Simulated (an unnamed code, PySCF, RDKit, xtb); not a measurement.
# C2H5GeNa: from the formula to a structure, part 3 of 3

Task: start from the formula C2H5GeNa, draw up candidate structures, narrow them down in stages, and characterise the one that lies lowest at 298.15 K.

xtb, the unnamed code and PySCF; isolated molecules. Earlier steps stand in the parts before.

### Step 15. Electronic excitations (TD-CAM-B3LYP/def2-SVPD)

An in-house driver calls PySCF's response routines at TD-CAM-B3LYP/def2-SVPD; it has no typed input.

The log of the run:

```text
coarse grid: 36248 points
cycle   1  E = -2318.0964296226  dE = -5.869e-01  |g| = 5.432e-01  |ddm| = 3.380e+00
cycle   2  E = -2318.0529784645  dE =  4.345e-02  |g| = 6.639e-01  |ddm| = 1.531e+00
cycle   3  E = -2318.1655352003  dE = -1.126e-01  |g| = 7.651e-02  |ddm| = 8.384e-01
cycle   4  E = -2318.1672542026  dE = -1.719e-03  |g| = 2.800e-02  |ddm| = 1.300e-01
cycle   5  E = -2318.1674783875  dE = -2.242e-04  |g| = 6.838e-03  |ddm| = 4.651e-02
cycle   6  E = -2318.1674955580  dE = -1.717e-05  |g| = 9.097e-04  |ddm| = 1.488e-02
cycle   7  E = -2318.1674962006  dE = -6.426e-07  |g| = 2.130e-04  |ddm| = 4.703e-03
final grid: 73632 points
cycle   8  E = -2318.1675149380  dE = -8.146e-08  |g| = 1.488e-04  |ddm| = 4.080e-03
cycle   9  E = -2318.1675149433  dE = -5.393e-09  |g| = 1.351e-04  |ddm| = 6.786e-04
cycle  10  E = -2318.1675149462  dE = -2.814e-09  |g| = 1.700e-05  |ddm| = 1.625e-04
cycle  11  E = -2318.1675149464  dE = -2.306e-10  |g| = 6.997e-06  |ddm| = 8.521e-05
converged SCF energy = -2318.1675149464

Static polarisability (au): isotropic 89.334, principal 77.659 89.115 101.229

Singlet excitations
state   eV       nm        f      main configurations
  1   3.1120    398.4   0.09572   H->L 0.97
  2   3.4629    358.0   0.02255   H->L+1 0.44, H-1->L 0.25, H->L+3 0.18
  3   3.5959    344.8   0.07172   H-1->L 0.68, H->L+1 0.10
  4   4.4401    279.2   0.11239   H-1->L+1 0.38, H->L+1 0.27, H->L+2 0.15
  5   4.5592    271.9   0.11189   H->L+2 0.72, H->L+3 0.09
  6   4.6672    265.7   0.02921   H->L+3 0.37, H-1->L+1 0.32
  7   5.0567    245.2   0.02321   H->L+4 0.39, H-1->L+3 0.23, H-1->L+1 0.09
  8   5.1075    242.7   0.05677   H-1->L+2 0.77, H-2->L 0.13

Triplet excitations (Tamm-Dancoff, eV): 2.4300 2.7290 3.0107
```

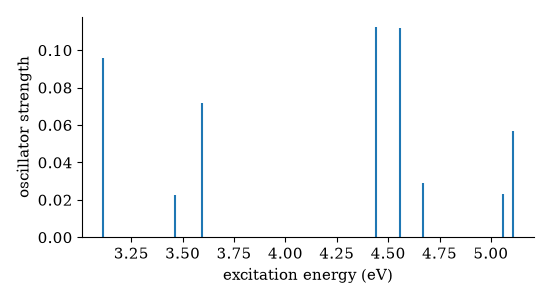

Vertical excitations as sticks.

The roots found:

```
excited state  energy (eV)  strength
            1        3.112    0.0957
            2        3.463    0.0226
            3        3.596    0.0717
            4        4.440    0.1124
            5        4.559    0.1119
            6        4.667    0.0292
            7        5.057    0.0232
            8        5.107    0.0568
```

### Step 16. NMR shieldings (GIAO PBE0/pcSseg-1)

An in-house driver calls PySCF's response routines at GIAO PBE0/pcSseg-1; it has no typed input.

The log of the run:

```text
coarse grid: 36248 points
cycle   1  E = -2317.6615988693  dE = -6.282e-01  |g| = 9.507e-01  |ddm| = 2.692e+00
cycle   2  E = -2317.4181531802  dE =  2.434e-01  |g| = 1.223e+00  |ddm| = 1.618e+00
cycle   3  E = -2317.7493217552  dE = -3.312e-01  |g| = 3.239e-01  |ddm| = 1.383e+00
cycle   4  E = -2317.7830791764  dE = -3.376e-02  |g| = 7.282e-02  |ddm| = 4.003e-01
cycle   5  E = -2317.7840846703  dE = -1.005e-03  |g| = 2.692e-02  |ddm| = 8.677e-02
cycle   6  E = -2317.7843011884  dE = -2.165e-04  |g| = 3.526e-03  |ddm| = 3.573e-02
cycle   7  E = -2317.7843039500  dE = -2.762e-06  |g| = 7.553e-04  |ddm| = 3.825e-03
final grid: 73632 points
cycle   8  E = -2317.7843289873  dE = -4.568e-08  |g| = 9.127e-04  |ddm| = 2.489e-03
cycle   9  E = -2317.7843287549  dE =  2.324e-07  |g| = 1.297e-03  |ddm| = 2.097e-03
cycle  10  E = -2317.7843291749  dE = -4.200e-07  |g| = 2.694e-04  |ddm| = 1.305e-03
cycle  11  E = -2317.7843291976  dE = -2.273e-08  |g| = 3.195e-05  |ddm| = 3.058e-04
cycle  12  E = -2317.7843291978  dE = -2.146e-10  |g| = 4.650e-06  |ddm| = 3.862e-05
converged SCF energy = -2317.7843291978

GIAO shielding tensors (ppm)
atom      isotropic    diamagn.    paramagn.     s11        s22        s33       span
  0 C      160.637     253.198     -92.561    141.695    147.348    192.867     51.173
  1 C       38.068     257.863    -219.795   -170.612    136.110    148.707    319.319
  2 Ge     719.201    2753.753   -2034.552   -371.775    971.780   1557.599   1929.374
  3 Na     566.408     630.428     -64.020    534.940    549.427    614.858     79.918
  4 H       31.224      31.345      -0.121     28.334     28.889     36.449      8.115
  5 H       31.234      32.285      -1.051     28.636     30.067     34.999      6.363
  6 H       29.713      30.079      -0.366     26.010     27.052     36.077     10.067
  7 H       24.180      31.893      -7.713     13.195     27.470     31.875     18.681
  8 H       24.813      30.343      -5.531     17.126     25.540     31.772     14.646
```

Isotropic shieldings (absolute, not shifts):

```
atoms  shielding (ppm)
   C1            160.6
   C2             38.1
  Ge3            719.2
  Na4            566.4
   H5            31.22
   H6            31.23
   H7            29.71
   H8            24.18
   H9            24.81
```

### Step 17. The cation at the same geometry (PBE0/def2-TZVPD)

Input file input.yaml:

```yaml
crystal:
  periodic: [false, false, false]
  atoms:
    - {symbol: C, position_ang: [-0.558098, -0.619207, 0.603241]}
    - {symbol: C, position_ang: [0.263244, -0.180252, -2.193012]}
    - {symbol: Ge, position_ang: [-1.329410, -0.659388, -1.336253]}
    - {symbol: Na, position_ang: [0.211446, 1.619493, -0.550555]}
    - {symbol: H, position_ang: [-1.041941, 0.137451, 1.256025]}
    - {symbol: H, position_ang: [0.547653, -0.521663, 0.686052]}
    - {symbol: H, position_ang: [-0.805904, -1.579291, 1.087597]}
    - {symbol: H, position_ang: [1.277396, -0.301700, -1.754026]}
    - {symbol: H, position_ang: [0.302164, -0.088824, -3.288683]}
basis:
  gaussian: {orbitals: def2-TZVPD}
total_charge: 1
magnetization: {spin_polarized: true, initial_magnetization: 1}
hamiltonian: {xc: pbe0}
```

On the command line:

```bash
dft run input.yaml --threads 2 --pin off --max-ram 4350MiB --events-out events.jsonl --progress --plain --runs-dir runs
```

The log of the run, shortened:

```text
Warning: RAYON_NUM_THREADS=2 ignored (pool sized by the plan → 2); use --threads N
[... 2 set-up lines as earlier in the session ...]
[...]
1359 factors; their error is unknown
[...]
mean field -63070.44141591 eV, -2317.7959713541 hartree, gradient 3.0e-5 eV, S^2 0.800313; 2 other end points of the search recorded, 0 dependent functions left out
reference -63070.44145874 eV, -2317.7959729279 hartree; 30, 29 occupied and 178, 179 virtual orbitals, 1359 factors
Total energy: -63070.44145874 eV, -2317.7959729279 hartree
```

Wall time 39 s (2 threads of Intel Xeon at 2.50GHz (Skylake/Cascade Lake), shared host); peak memory 0.8 GiB.

Difference from the parent: 6.90 eV.

### Step 18. The anion at the same geometry (PBE0/def2-TZVPD)

Input file input.yaml:

```yaml
crystal:
  periodic: [false, false, false]
  atoms:
    - symbol: C
      position_ang: [-0.558098, -0.619207, 0.603241]
    - symbol: C
      position_ang: [0.263244, -0.180252, -2.193012]
    - symbol: Ge
      position_ang: [-1.329410, -0.659388, -1.336253]
    - symbol: Na
      position_ang: [0.211446, 1.619493, -0.550555]
    - symbol: H
      position_ang: [-1.041941, 0.137451, 1.256025]
    - symbol: H
      position_ang: [0.547653, -0.521663, 0.686052]
    - symbol: H
      position_ang: [-0.805904, -1.579291, 1.087597]
    - symbol: H
      position_ang: [1.277396, -0.301700, -1.754026]
    - symbol: H
      position_ang: [0.302164, -0.088824, -3.288683]
basis:
  gaussian:
    orbitals: def2-TZVPD
total_charge: -1
magnetization:
  spin_polarized: true
  initial_magnetization: 1
hamiltonian:
  xc: pbe0
scf:
  lower_state_search: "off"
```

On the command line:

```bash
dft run input.yaml --threads 2 --pin off --max-ram 4350MiB --events-out events.jsonl --progress --plain --runs-dir runs
```

The log of the run, shortened:

```text
Warning: RAYON_NUM_THREADS=2 ignored (pool sized by the plan → 2); use --threads N
[... 2 set-up lines as earlier in the session ...]
[...]
1359 factors; their error is unknown
[...]
mean field -63077.94130492 eV, -2318.0715871916 hartree, gradient 4.0e-6 eV, S^2 0.750220; 0 other end points of the search recorded, 0 dependent functions left out
reference -63077.94137791 eV, -2318.0715898738 hartree; 31, 30 occupied and 177, 178 virtual orbitals, 1359 factors
Total energy: -63077.94137791 eV, -2318.0715898738 hartree
Checks for a lower state left out: stability, starts, cluster_reference, orbital_swaps, neighbouring_geometries, increment
```

Run time: 17 s. Hardware: 2 threads of Intel Xeon at 2.50GHz (Skylake/Cascade Lake), shared host; peak memory 0.68 GiB.

Parent less the species with the added electron: 0.60 eV.

### Step 19. The triplet at the same geometry (PBE0/def2-TZVPD)

Input file input.yaml:

```yaml
crystal:
  periodic: [false, false, false]
  atoms:
    - {symbol: C, position_ang: [-0.558098, -0.619207, 0.603241]}
    - {symbol: C, position_ang: [0.263244, -0.180252, -2.193012]}
    - {symbol: Ge, position_ang: [-1.329410, -0.659388, -1.336253]}
    - {symbol: Na, position_ang: [0.211446, 1.619493, -0.550555]}
    - {symbol: H, position_ang: [-1.041941, 0.137451, 1.256025]}
    - {symbol: H, position_ang: [0.547653, -0.521663, 0.686052]}
    - {symbol: H, position_ang: [-0.805904, -1.579291, 1.087597]}
    - {symbol: H, position_ang: [1.277396, -0.301700, -1.754026]}
    - {symbol: H, position_ang: [0.302164, -0.088824, -3.288683]}
basis:
  gaussian: {orbitals: def2-TZVPD}
magnetization: {spin_polarized: true, initial_magnetization: 2}
hamiltonian: {xc: pbe0}
```

On the command line:

```bash
dft run input.yaml --threads 2 --pin off --max-ram 4350MiB --events-out events.jsonl --progress --plain --runs-dir runs
```

The log of the run, shortened:

```text
Warning: RAYON_NUM_THREADS=2 ignored (pool sized by the plan → 2); use --threads N
[... 2 set-up lines as earlier in the session ...]
[...]
1359 factors; their error is unknown
[...]
mean field -63075.02639997 eV, -2317.9644664106 hartree, gradient 9.8e-6 eV, S^2 2.009316; 5 other end points of the search recorded, 0 dependent functions left out
reference -63075.02646999 eV, -2317.9644689836 hartree; 31, 29 occupied and 177, 179 virtual orbitals, 1359 factors
Total energy: -63075.02646999 eV, -2317.9644689836 hartree
```

Run time: 61 s. Hardware: 2 threads of Intel Xeon at 2.50GHz (Skylake/Cascade Lake), shared host; peak memory 0.81 GiB.

It lies 2.32 eV above the singlet.

### Step 20. What came out

The summary covers parts 1 to 3.

```
                                                     quantity                                                                     value
                                       lowest structure found                                     [CH2]1[Na]2[CH3][Ge]12 ‡, singlet, C1
                                                next finalist                       C=[CH][GeH2][Na], singlet, 0.5 kcal/mol higher in G
                    share at equilibrium, among the finalists                                                                    69.1 %
                                                       funnel  76 starts, 47 minima at GFN2-xTB, 20 screening runs, 6 relaxed, 4 ranked
harmonic wavenumbers, lowest and highest (r2SCAN-D4/def2-SVP)                                                         118 and 3152 cm⁻¹
                          rotational constants, same geometry                                              0.1825, 0.1006, 0.07672 cm⁻¹
                              dipole moment (PBE0/def2-TZVPD)                                                                    7.12 D
                                HOMO energy (PBE0/def2-TZVPD)                                                                  -5.11 eV
                                LUMO energy (PBE0/def2-TZVPD)                                                                  -1.51 eV
                              HOMO–LUMO gap (PBE0/def2-TZVPD)                                                                   3.60 eV
                   lowest excitation (TD-CAM-B3LYP/def2-SVPD)                                                       3.11 eV (f = 0.096)
                 strongest of the states computed, same level                                                       4.44 eV (f = 0.112)
          lowest triplet excitation, same level, Tamm-Dancoff                                                                   2.43 eV
                                   vertical ionisation energy                                                                   6.90 eV
                                   vertical electron affinity                                                                   0.60 eV
                                vertical triplet less singlet                                                                  +2.32 eV
```

The lowest structure found is `[CH2]1[Na]2[CH3][Ge]12` ‡. Its margin of 0.5 kcal/mol is inside the likely error of CCSD(T)/def2-SVP + MP2/def2-TZVPP - MP2/def2-SVP with harmonic terms (about 1.5 kcal/mol), so the order of the first two is not settled. r2SCAN-D4/def2-SVP, relaxed and MP2/def2-SVP favour the singlet [H]1[Na][CH2][CH2][Ge]1 ‡; HF/def2-SVP favours the singlet C=[CH][GeH2][Na]. One minimum inside the window was never screened. Lowest found is not proven lowest: the search is finite, and each finalist counts with one conformer. Patterns outside the rules of the enumeration were met only by chance. Bonds to the alkali or alkaline-earth atom are largely ionic, and its place along soft bends is ill-defined. The lowest isomer need not be the one that is made and kept in a bottle, which depends on barriers.

‡ marks the bonded skeleton alone, with all bonds drawn single: no Lewis structure was assigned that passes a check against the bond lengths.
